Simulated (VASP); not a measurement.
## YS: accuracy against cost in the SCF solver and precision settings

A convergence test on YS: the SCF solver and precision settings. The series runs use PBEsol. The SCF solver tried: ALGO = Normal; ALGO = Fast; ALGO = VeryFast; ALGO = All; ALGO = Damped; AMIX = 0.1, BMIX = 0.01; AMIX = 0.8; IMIX = 1, AMIX = 0.2. The precision settings tried: PREC = Low; PREC = Medium; PREC = Normal; PREC = Single; PREC = Accurate; LREAL = Auto; ADDGRID = .TRUE.; LASPH = .FALSE.. The start is a cell from a database of measured crystal structures.

Program: VASP 6.6.1. Level of theory: PBEsol; plane waves and PAW (Y_sv, S). Results are calculated unless marked as measured.

## 1. Set-up

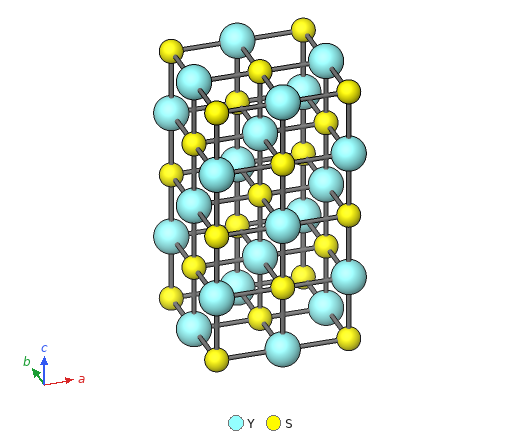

The cell as given, from a free direction (yttrium light teal, sulfur yellow). 1×1×2 cells are drawn. This picture shows the conventional cell, with its axes. Some periodic images of atoms are drawn too.

As a file:

```
Y S
1.0
     0.00000    2.74365    2.74365
     2.74365    0.00000    2.74365
     2.74365    2.74365    0.00000
Y S
1 1
Cartesian
  2.7437 2.7437 2.7437
  0.0000 0.0000 0.0000
```

## 2. SCF solver: ALGO = Normal

All solvers should reach one answer; they differ in cycles and robustness. PBEsol restores the gradient expansion of exchange and is tuned for the cells of solids.

Contents of INCAR:

```
SYSTEM = YS
PREC = Accurate
ENCUT = 400
EDIFF = 1E-06
NELM = 100
ISMEAR = -1
SIGMA = 0.05
LREAL = .FALSE.
ALGO = Normal
GGA = PS
NBANDS = 14
LASPH = .TRUE.
LORBIT = 11
LWAVE = .FALSE.
LCHARG = .FALSE.
KPAR = 2
ISIF = 2
```

Contents of POSCAR:

```
YS
1.0
    0.0000000000      2.7436500000      2.7436500000
    2.7436500000      0.0000000000      2.7436500000
    2.7436500000      2.7436500000      0.0000000000
Y S
1 1
Direct
    0.5000000000      0.5000000000      0.5000000000
    0.0000000000      0.0000000000      0.0000000000
```

Contents of KPOINTS:

```
Automatic mesh
0
Gamma
7 7 7
0 0 0
```

Potentials, in the order of the species: Y_sv and S (PBE family, release 64).

Started as:

```console
mpirun -np 2 vasp_std
```

The log of the run:

```text
[banner, memory and clock lines left out]
running    2 mpi-ranks, on    1 nodes
 distrk:  each k-point on    1 cores,    2 groups
 distr:  one band on    1 cores,    1 groups

 POSCAR found type information on POSCAR Y S
 POSCAR found :  2 types and       2 ions
|                                                                             |
|               ----> ADVICE to this user running VASP <----                  |
|                                                                             |
|     You enforced a specific xc type in the INCAR file but a different       |
|     [... a line on the potential file left out ...]
|     I HOPE YOU KNOW WHAT YOU ARE DOING!                                     |
|                                                                             |

 LDA part: xc-table for (Slater+PW92), standard interpolation
 POSCAR, INCAR and KPOINTS ok, starting setup
 FFT: planning ... GRIDC
 FFT: planning ... GRID_SOFT
 FFT: planning ... GRID
 WAVECAR not read
 entering main loop
       N       E                     dE             d eps       ncg     rms          rms(c)
DAV:   1     0.509268453445E+02    0.50927E+02   -0.69572E+03   560   0.898E+02
DAV:   2    -0.128260848425E+02   -0.63753E+02   -0.60171E+02   762   0.207E+02
DAV:   3    -0.161359300215E+02   -0.33098E+01   -0.32892E+01   852   0.368E+01
DAV:   4    -0.162192134699E+02   -0.83283E-01   -0.83267E-01   662   0.545E+00
DAV:   5    -0.162213790026E+02   -0.21655E-02   -0.21654E-02   782   0.666E-01    0.269E+01
DAV:   6    -0.155306917428E+02    0.69069E+00   -0.12414E+00   646   0.702E+00    0.197E+01
DAV:   7    -0.154767719300E+02    0.53920E-01   -0.49403E-01   818   0.458E+00    0.605E+00
DAV:   8    -0.154651897139E+02    0.11582E-01   -0.95106E-02   674   0.204E+00    0.466E-01
DAV:   9    -0.154644520623E+02    0.73765E-03   -0.66873E-03   620   0.561E-01    0.202E-01
DAV:  10    -0.154644155790E+02    0.36483E-04   -0.27246E-04   728   0.150E-01    0.127E-01
DAV:  11    -0.154644168968E+02   -0.13179E-05   -0.17759E-04   674   0.987E-02    0.936E-02
DAV:  12    -0.154644100000E+02    0.68969E-05   -0.25494E-05   650   0.401E-02    0.287E-02
DAV:  13    -0.154644100526E+02   -0.52670E-07   -0.21396E-06   582   0.118E-02
   1 F= -.15464410E+02 E0= -.15459881E+02  d E =-.905784E-02
```

The job ended after 9.8 s (2 MPI ranks of AMD EPYC 7R43, shared host; peak memory 0.26 GiB).

The logs omit lines about the potential files and the build; timing stands in the text.

OUTCAR, selected parts (step 2):

```text
ion  position               nearest neighbor table
   1  0.500  0.500  0.500-   2 2.74   2 2.74   2 2.74   2 2.74   2 2.74   2 2.74
   2  0.000  0.000  0.000-   1 2.74   1 2.74   1 2.74   1 2.74   1 2.74   1 2.74

  LATTYP: Found a face centered cubic cell.
 ALAT       =     5.4873000000

 Subroutine GETGRP returns: Found 48 space group operations
 (whereof 48 operations were pure point group operations)

The static configuration has the point symmetry O_h .

 Found     20 irreducible k-points:

   k-points           NKPTS =     20   k-points in BZ     NKDIM =     20   number of bands    NBANDS=     14

   dimension x,y,z NGX =    28 NGY =   28 NGZ =   28
   dimension x,y,z NGXF=    56 NGYF=   56 NGZF=   56

   ENCUT  =  400.0 eV  29.40 Ry    5.42 a.u.   6.33  6.33  6.33*2*pi/ulx,y,z

   NELECT =      17.0000    total number of electrons

 k-points in reciprocal lattice and weights: Automatic mesh
   0.00000000  0.00000000  0.00000000       0.003
   0.14285714  0.00000000  0.00000000       0.023
   0.28571429  0.00000000  0.00000000       0.023
   0.42857143  0.00000000  0.00000000       0.023
   0.14285714  0.14285714  0.00000000       0.017
   0.28571429  0.14285714  0.00000000       0.070
   0.42857143  0.14285714  0.00000000       0.070
  -0.42857143  0.14285714  0.00000000       0.070
  -0.28571429  0.14285714  0.00000000       0.070
[...]
-0.42857143  0.42857143  0.14285714       0.070
  -0.28571429  0.42857143  0.14285714       0.070

 average (electrostatic) potential at core
       1 -34.3695       2 -86.3145

 E-fermi :   6.8763

 k-point     1 :       0.0000    0.0000    0.0000
  band No.  band energies     occupation
    ...
      7       3.3445      2.00000
      8       3.3445      2.00000
      9       6.5439      1.99741
     10       6.5439      1.99741
     11       6.5439      1.99741
     12       7.3892      0.00007
     13       7.3892      0.00007
     14       7.9955      0.00000

 k-point     2 :       0.1429    0.0000    0.0000
  band No.  band energies     occupation
    ...
      5      -8.1306      2.00000
      6       2.3294      2.00000
      7       2.8165      2.00000
      8       2.8165      2.00000
      9       6.7360      1.88586
     10       6.9399      0.43779
     11       6.9399      0.43779
     12       8.2916      0.00000
     13       8.2916      0.00000
     14       9.0223      0.00000

 k-point     3 :       0.2857    0.0000    0.0000
  band No.  band energies     occupation
    ...
      4     -16.4948      2.00000
      5      -7.5876      2.00000
      6       0.7634      2.00000
      7       2.0155      2.00000
      8       2.0155      2.00000
      9       7.2051      0.00278
     10       7.9517      0.00000
     11       7.9517      0.00000
     12      10.2567      0.00000
     13      10.2567      0.00000
    ...

  Total       -0.3807928     -0.3807928     -0.3807928      0.0000000      0.0000000     -0.0000000
  in kB      -14.7700905    -14.7700905    -14.7700905      0.0000000      0.0000000     -0.0000000
  external PRESSURE =     -14.7700905 kB  Pullay stress =       0.0000000 kB

  energy-cutoff  :      400.00
  volume of cell :       41.31
      direct lattice vectors                 reciprocal lattice vectors
     0.000000000  2.743650000  2.743650000    -0.182238988  0.182238988  0.182238988
     2.743650000  0.000000000  2.743650000     0.182238988 -0.182238988  0.182238988
     2.743650000  2.743650000  0.000000000     0.182238988  0.182238988 -0.182238988

 POSITION                                       TOTAL-FORCE (eV/Angst)
 -----------------------------------------------------------------------------------
      2.74365      2.74365      2.74365        -0.000000     -0.000000      0.000000
      0.00000      0.00000      0.00000         0.000000      0.000000     -0.000000
 -----------------------------------------------------------------------------------
    total drift:                                0.000000      0.000000      0.000000

  FREE ENERGIE OF THE ION-ELECTRON SYSTEM (eV)
  ---------------------------------------------------
  free  energy   TOTEN  =       -15.4644100526 eV

  energy  without entropy=      -15.4553522155  energy(sigma->0) =      -15.45988113

 total charge
# of ion       s       p       d       f       tot
--------------------------------------------------
    1        2.151   6.328   1.139   0.065   9.682
    2        1.307   2.447   0.000   0.000   3.754
--------------------------------------------------
tot          3.458   8.775   1.139   0.065  13.436

[... 3 further parts left out ...]
```

This run has no spin polarisation. Its electron count is odd, so without a moment it is a metal by construction. The k-mesh is coarse for a metal. The PAW data sets were made with PBE, which is usual practice but a small mismatch for other functionals.

Numbers from this step:

| Item | Value |
| --- | --- |
| electronic steps | 13 |
| electrons | 17 |
| bands | 14 |
| irreducible k points | 20 |
| symmetry operations | 48 |
| free energy (TOTEN) | -15.46 eV |
| energy at zero smearing | -15.46 eV |
| Fermi energy | 6.876 eV |
| pressure | -1.477 GPa |
| metallic | yes |

The series starts at -7.7299 eV an atom and -1.48 GPa, after 13 cycles in 9.8 s.

## 3. SCF solver: ALGO = Fast

INCAR: that of step 2 with these lines changed.

```diff
@@ -8,3 +8,3 @@
 LREAL = .FALSE.
-ALGO = Normal
+ALGO = Fast
 GGA = PS
```

POSCAR is that of step 2.

KPOINTS is that of step 2.

Started as:

```console
mpirun -np 2 vasp_std
```

The log of the run:

```text
[banner, memory and clock lines left out]
running    2 mpi-ranks, on    1 nodes
[...]
[... a notice as in an earlier step ...]

 LDA part: xc-table for (Slater+PW92), standard interpolation
 POSCAR, INCAR and KPOINTS ok, starting setup
[...]
entering main loop
       N       E                     dE             d eps       ncg     rms          rms(c)
[... 5 cycles as in an earlier step ...]
RMM:   6    -0.155188801377E+02    0.70250E+00   -0.10974E+00   634   0.494E+00    0.186E+01
RMM:   7    -0.154983198940E+02    0.20560E-01   -0.10708E+00   741   0.501E+00    0.633E+00
RMM:   8    -0.154701025161E+02    0.28217E-01   -0.29385E-01   648   0.286E+00    0.140E+00
RMM:   9    -0.154637052654E+02    0.63973E-02   -0.50458E-02   742   0.109E+00    0.431E-01
RMM:  10    -0.154659483072E+02   -0.22430E-02   -0.14892E-02   826   0.549E-01    0.746E-01
RMM:  11    -0.154648973586E+02    0.10509E-02   -0.28580E-03   721   0.387E-01    0.286E-01
WARNING in EDDRMM: call to ZHEGV failed, returncode =   6  3      6
RMM:  12    -0.154646392638E+02    0.25809E-03   -0.11100E-03   775   0.226E-01    0.212E-01
RMM:  13    -0.154646991060E+02   -0.59842E-04   -0.28093E-04   826   0.851E-02    0.247E-01
RMM:  14    -0.154645395460E+02    0.15956E-03   -0.11564E-04   753   0.909E-02    0.152E-01
RMM:  15    -0.154644128267E+02    0.12672E-03   -0.21886E-04   763   0.111E-01    0.572E-02
RMM:  16    -0.154644098199E+02    0.30069E-05   -0.51929E-05   778   0.478E-02    0.260E-02
RMM:  17    -0.154644103283E+02   -0.50842E-06   -0.16896E-05   714   0.217E-02    0.250E-02
RMM:  18    -0.154644106955E+02   -0.36717E-06   -0.78599E-06   655   0.153E-02
   1 F= -.15464411E+02 E0= -.15459882E+02  d E =-.905800E-02
```

Wall time 14 s (2 MPI ranks); peak memory 0.26 GiB.

Parts of OUTCAR (step 3):

```text
  Total       -0.3885507     -0.3885507     -0.3885507      0.0000000      0.0000000      0.0000000
  in kB      -15.0710036    -15.0710036    -15.0710036      0.0000000      0.0000000      0.0000000
  external PRESSURE =     -15.0710036 kB  Pullay stress =       0.0000000 kB

 POSITION                                       TOTAL-FORCE (eV/Angst)
 -----------------------------------------------------------------------------------
      2.74365      2.74365      2.74365         0.000000      0.000000      0.000000
      0.00000      0.00000      0.00000        -0.000000     -0.000000     -0.000000
 -----------------------------------------------------------------------------------
    total drift:                                0.000000      0.000000      0.000000

  FREE ENERGIE OF THE ION-ELECTRON SYSTEM (eV)
  ---------------------------------------------------
  free  energy   TOTEN  =       -15.4644106955 eV

  energy  without entropy=      -15.4553526911  energy(sigma->0) =      -15.45988169

[... 2 parts as in an earlier step ...]

[... 1 further part left out ...]
[key lines of the parts left out:]
E-fermi :   6.8762
```

Against the first of the series the energy stays within 0.01 meV an atom; the pressure moves by -0.03 GPa, after 18 cycles in 14 s.

## 4. SCF solver: ALGO = VeryFast

INCAR: that of step 3 with these lines changed.

```diff
@@ -8,3 +8,3 @@
 LREAL = .FALSE.
-ALGO = Fast
+ALGO = VeryFast
 GGA = PS
```

POSCAR is that of step 3.

KPOINTS is that of step 3.

Started as:

```console
mpirun -np 2 vasp_std
```

The log of the run:

```text
[... set-up lines as in an earlier step ...]
 entering main loop
       N       E                     dE             d eps       ncg     rms          rms(c)
RMM:   1     0.713113346720E+02    0.71311E+02   -0.52046E+03   280   0.732E+02
RMM:   2     0.826469926865E+00   -0.70485E+02   -0.11114E+03   280   0.185E+02
RMM:   3    -0.566976790958E+01   -0.64962E+01   -0.19125E+02   280   0.776E+01
RMM:   4    -0.124162592958E+02   -0.67465E+01   -0.52788E+01   280   0.410E+01
[...]
RMM:  23    -0.154644068668E+02   -0.18524E-05   -0.21259E-05   649   0.129E-02    0.481E-03
RMM:  24    -0.154644080133E+02   -0.11465E-05   -0.12555E-05   565   0.718E-03    0.325E-03
RMM:  25    -0.154644087514E+02   -0.73811E-06   -0.75699E-06   489   0.526E-03
   1 F= -.15464409E+02 E0= -.15459880E+02  d E =-.905809E-02
```

The job ended after 17 s (2 MPI ranks; peak memory 0.25 GiB; 32 s of CPU time).

From OUTCAR (step 4):

```text
  Total       -0.3851223     -0.3851223     -0.3851223     -0.0000000      0.0000000      0.0000000
  in kB      -14.9380220    -14.9380220    -14.9380220     -0.0000000      0.0000000      0.0000000
  external PRESSURE =     -14.9380220 kB  Pullay stress =       0.0000000 kB

 POSITION                                       TOTAL-FORCE (eV/Angst)
 -----------------------------------------------------------------------------------
      2.74365      2.74365      2.74365        -0.000000      0.000000      0.000000
      0.00000      0.00000      0.00000         0.000000     -0.000000     -0.000000
 -----------------------------------------------------------------------------------
    total drift:                                0.000000      0.000000      0.000000

  FREE ENERGIE OF THE ION-ELECTRON SYSTEM (eV)
  ---------------------------------------------------
  free  energy   TOTEN  =       -15.4644087514 eV

  energy  without entropy=      -15.4553506651  energy(sigma->0) =      -15.45987971

[... 2 parts as in an earlier step ...]

[... 1 further part left out ...]
[key lines of the parts left out:]
E-fermi :   6.8765
```

Against the first of the series the energy stays within 0.01 meV an atom; the pressure moves by -0.02 GPa, after 25 cycles in 17 s.

## 5. SCF solver: ALGO = All

INCAR: that of step 4 with these lines changed.

```diff
@@ -8,3 +8,3 @@
 LREAL = .FALSE.
-ALGO = VeryFast
+ALGO = All
 GGA = PS
```

POSCAR is that of step 4.

KPOINTS is that of step 4.

Started as:

```console
mpirun -np 2 vasp_std
```

The log of the run:

```text
[... set-up lines as in an earlier step ...]
 entering main loop
       N       E                     dE             d eps       ncg     rms           ort
DAV:   1     0.509268453445E+02    0.50927E+02   -0.78032E+03   280   0.974E+02
DAV:   2    -0.128260848425E+02   -0.63753E+02   -0.60171E+02   280   0.207E+02
DAV:   3    -0.161359300215E+02   -0.33098E+01   -0.32892E+01   280   0.368E+01
DAV:   4    -0.162192134699E+02   -0.83283E-01   -0.83267E-01   280   0.545E+00
DAV:   5    -0.162213790026E+02   -0.21655E-02   -0.21654E-02   280   0.666E-01
SDA:   6    -0.145017807301E+02    0.17196E+01   -0.21654E-02   280   0.315E+01   0.000E+00
 gam= 0.000 g(H,U,f)=  0.220E+01 0.940E+00 0.796E-02 ort(H,U,f) = 0.000E+00 0.000E+00 0.000E+00
 gam= 0.000 trial= 0.400  step=  0.5397 mean=  0.4000
CGA:   7    -0.153466813061E+02   -0.84490E+00   -0.84959E+00   280   0.237E+00  -0.502E-01
 gam= 0.075 g(H,U,f)=  0.197E+00 0.399E-01 0.912E-03 ort(H,U,f) =-0.262E+00 0.208E+00 0.401E-02
 gam= 0.075 trial= 0.414  step=  0.7901 mean=  0.4140
[...]
gam= 0.475 trial= 0.691  step=  0.8852 mean=  0.6909
CGA:  17    -0.154644010120E+02   -0.75317E-05   -0.75071E-05   280   0.765E-05   0.239E-06
 gam= 0.440 g(H,U,f)=  0.737E-05 0.275E-06 0.315E-08 ort(H,U,f) = 0.910E-06-0.658E-06-0.128E-07
 gam= 0.440 trial= 0.710  step=  0.9701 mean=  0.7103
CGA:  18    -0.154644048188E+02   -0.38068E-05   -0.37599E-05   280   0.332E-05   0.357E-06
 gam= 0.434 g(H,U,f)=  0.316E-05 0.155E-06 0.256E-08 ort(H,U,f) = 0.367E-06-0.716E-08-0.250E-08
 gam= 0.434 trial= 0.736  step=  1.3417 mean=  0.7363
CGA:  19    -0.154644070668E+02   -0.22479E-05   -0.23280E-05   280   0.270E-05  -0.266E-06
 gam= 0.816 g(H,U,f)=  0.270E-05 0.371E-08 0.536E-09 ort(H,U,f) =-0.271E-06 0.495E-08 0.232E-09
 gam= 0.816 trial= 0.797  step=  1.2904 mean=  0.7968
CGA:  20    -0.154644086092E+02   -0.15424E-05   -0.16052E-05   280   0.174E-05  -0.255E-06
 gam= 0.644 g(H,U,f)=  0.171E-05 0.290E-07 0.152E-08 ort(H,U,f) =-0.236E-06-0.202E-07 0.480E-09
 gam= 0.644 trial= 0.846  step=  1.0426 mean=  0.8462
CGA:  21    -0.154644094213E+02   -0.81213E-06   -0.82182E-06   280   0.738E-06  -0.863E-07
 gam= 0.424 g(H,U,f)=  0.681E-06 0.566E-07 0.564E-09 ort(H,U,f) =-0.484E-07-0.372E-07-0.745E-09
 gam= 0.424 trial= 0.866  step=  0.9498 mean=  0.8658
 final diagonalization occupied
   1 F= -.15464409E+02 E0= -.15459880E+02  d E =-.905881E-02
```

It took 18 s on 2 MPI ranks; peak memory 0.26 GiB.

Parts of OUTCAR (step 5):

```text
  Total       -0.3844824     -0.3844824     -0.3844824      0.0000000      0.0000000      0.0000000
  in kB      -14.9132036    -14.9132036    -14.9132036      0.0000000      0.0000000      0.0000000
  external PRESSURE =     -14.9132036 kB  Pullay stress =       0.0000000 kB

 POSITION                                       TOTAL-FORCE (eV/Angst)
 -----------------------------------------------------------------------------------
      2.74365      2.74365      2.74365         0.000000      0.000000      0.000000
      0.00000      0.00000      0.00000        -0.000000      0.000000     -0.000000
 -----------------------------------------------------------------------------------
    total drift:                                0.000000      0.000000      0.000000

  FREE ENERGIE OF THE ION-ELECTRON SYSTEM (eV)
  ---------------------------------------------------
  free  energy   TOTEN  =       -15.4644094213 eV

  energy  without entropy=      -15.4553506158  energy(sigma->0) =      -15.45988002

[... 2 parts as in an earlier step ...]

[... 1 further part left out ...]
[key lines of the parts left out:]
E-fermi :   6.8763
```

Against the first of the series the energy stays within 0.01 meV an atom; the pressure moves by -0.01 GPa, after 21 cycles in 18 s.

(Continued in part 2 of 3.)

[Lines on the potential files, build, host, timing and source positions are cut from VASP's logs without a mark.]

[Logs are printed without paths, hosts, clocks, repeated set-up lines and the standing remarks that a program may print on its own settings, such as how far it seeks lower states.]

[Hosts, paths, dates, database ids (printed as entryN), source tags and the programs' standing remarks are cut or masked in the printed files.]

[A measured line is paired with the nearest computed mode of its activity, which favours agreement.]

[In band tables of VASP the shares of atoms and orbitals are scaled to a sum of 1 inside the atoms' spheres.]
